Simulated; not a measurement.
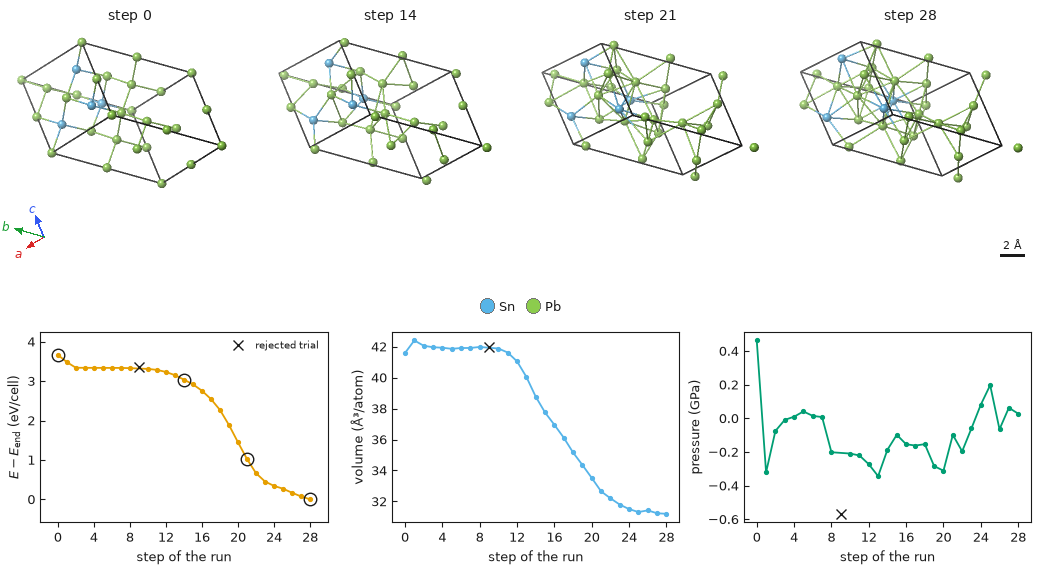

Frames of a relaxation of crystalline SnPb3 (a generated structure, set up in P1) (coarse preliminary run), marked on the history of the run. Style: ball-and-stick. Shown: the cell of the calculation, reduced to other axes, from a free direction. Lengths and directions refer to the drawn axes.

Case: elements placed on the diamond lattice with unlike neighbours.

Method: DFT PBE, scalar-relativistic, plane waves, PAW.

Input file:
```yaml
crystal:
  lattice:
    - [-6.929127, 6.929127, 0.0]
    - [-6.929127, 0.0, 6.929127]
    - [0.0, 6.929127, 6.929127]
  atoms:
    - { symbol: Sn, position: [0.8748898059, 0.8749922169, 0.3776069428] }
    - { symbol: Sn, position: [0.8767055257, 0.3725479709, 0.3771346576] }
    - { symbol: Sn, position: [0.8781397547, 0.8692822816, 0.8747290294] }
    - { symbol: Sn, position: [0.3753108597, 0.875886303, 0.8747524335] }
    - { symbol: Pb, position: [0.9994987152, 0.9997090933, 0.9999292169] }
    - { symbol: Pb, position: [0.4959272711, 0.0006954026, 0.0049392369] }
    - { symbol: Pb, position: [0.0064551413, 0.4944100012, 0.9996826002] }
    - { symbol: Pb, position: [0.0036191361, 0.9987875974, 0.4963264761] }
    - { symbol: Pb, position: [0.4999456523, 0.5006424959, 0.0038583656] }
    - { symbol: Pb, position: [0.5074772332, 0.9966981505, 0.5017047796] }
    - { symbol: Pb, position: [0.9993862221, 0.5006671838, 0.4961654261] }
    - { symbol: Pb, position: [0.5043809491, 0.5009547065, 0.4965277116] }
    - { symbol: Pb, position: [0.3719509782, 0.8761235106, 0.3746917126] }
    - { symbol: Pb, position: [0.3768597691, 0.375369788, 0.3765992415] }
    - { symbol: Pb, position: [0.8733248628, 0.3761692418, 0.8761608752] }
    - { symbol: Pb, position: [0.3773156853, 0.372600994, 0.8764704265] }
  symmetry: { detect: false }
basis:
  ecutwfc: 420
kpoints:
  mp_grid: { grid: [2, 2, 2], shift: [0.5, 0.5, 0.5] }
hamiltonian:
  xc: pbe
scf:
  occupations: { method: gaussian, width: 0.1 }
  lower_state_search: "off"
output:
  forces: true
  stress: true
  eigenvalues: true
relax:
  adjacent_minimum: "off"
  f_tol: 0.04
  max_steps: 50
  cell: { stress_tol: 0.3 }
```

Command:
```bash
dft run input.yaml --threads 4 --pin off --max-ram 9216MiB --backend cpu --events-out ev --progress --plain --runs-dir out
```

Describe the path.

The run was cut off at its time limit before the relaxation converged, so the last structure is only a point on the way. Pb12 moves most relative to the cell: 1.64 Å roughly along [1 −3 1]. Largest moves by element: Pb 1.64 Å, Sn 1.34 Å. The volume changes by −25.0 %, with a 9.799 → 8.446 Å (−13.8 %), b 9.799 → 9.752 Å (−0.5 %), c 9.799 → 9.158 Å (−6.5 %), α 60.0° → 56.6°, β 60.0° → 62.1°, γ 60.0° → 54.3°. Near-neighbour distances that change, for instance: Sn1–Pb9 5.738 → 3.213 Å, Sn1–Pb12 5.758 → 3.319 Å, Sn2–Pb6 5.771 → 3.353 Å, Sn3–Pb9 5.736 → 3.338 Å. New bonds form, among them: Pb10–Pb15 (5.69 → 3.37 Å), Pb11–Pb13 (5.73 → 3.34 Å), Pb5–Pb14 (5.75 → 3.43 Å), Pb5–Pb16 (5.72 → 3.51 Å). Among the angles between lasting bonds that change: Sn1–Pb11–Sn2 111.3° → 56.3°, Sn3–Pb5–Sn4 109.0° → 55.6°, Pb10–Pb13–Pb12 107.6° → 58.5°. The space group stays P1 (No. 1). The energy falls by 3.665 eV per cell of the calculation in 27 accepted moves (28 points after the start). The largest force component goes from 0.55 to 0.17 eV/Å. Pressure: 0.46 GPa at the start and 0.03 GPa at the end. The line search rejected the trial step at point 9 of the run. Cost: 4.3 min on 4 threads of Intel(R) Xeon(R) 6975P-C (Granite Rapids), on a shared host, peak memory 2 GiB. From step 0 to 14: Pb13 moves most (0.86 Å), volume −6.8 %, energy −0.628 eV per cell of the calculation. From step 14 to 21: Pb atoms move most (0.94 Å), volume −15.8 %, energy −2.015 eV per cell of the calculation. From step 21 to 28: Pb12 moves most (1.06 Å), volume −4.4 %, energy −1.022 eV per cell of the calculation.
